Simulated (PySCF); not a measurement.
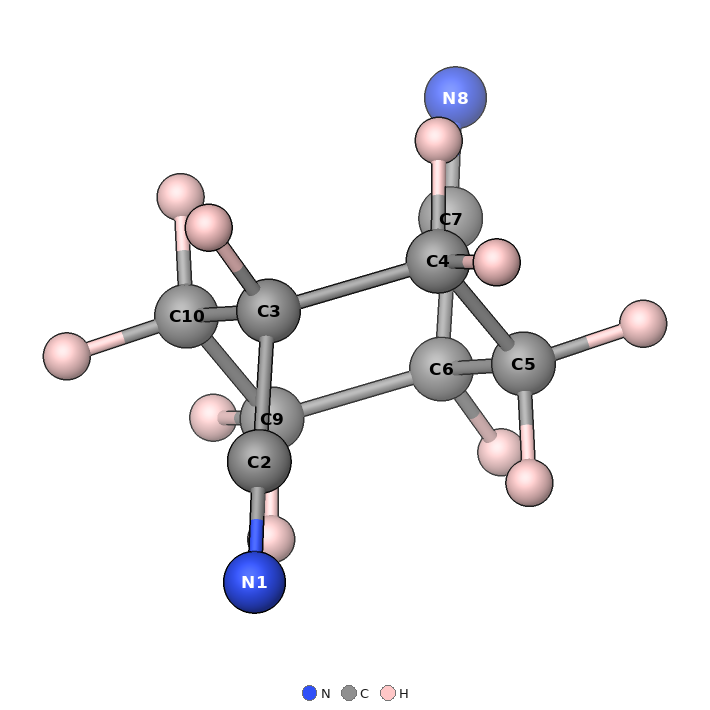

Atoms fade into the background with distance from the viewer. The computed structure is the end point of a PBE0-D3(BJ)/def2-SVP optimisation. No frequency run is at hand to confirm it as a minimum.

Q: What is the conformation of the ring C3–C4–C5–C6–C9–C10?

A: It is a chair (Cremer–Pople θ = 0°, folded into 0 to 90°). The Cremer–Pople amplitude Q is 0.56 Å.

Q: Give the torsion angles round the ring, beginning with the bond from its second to its third atom.

A: 55°, −55°, 55°, −55°, 55°, −55°.

Q: Are the substituents other than hydrogen axial or equatorial?

A: C2 on C3 is axial; C7 on C6 is axial.

Cost: the PBE0-D3(BJ)/def2-SVP geometry optimisation behind this (20 atoms in its input) needed 3.3 min of wall time on one thread (processor not recorded).
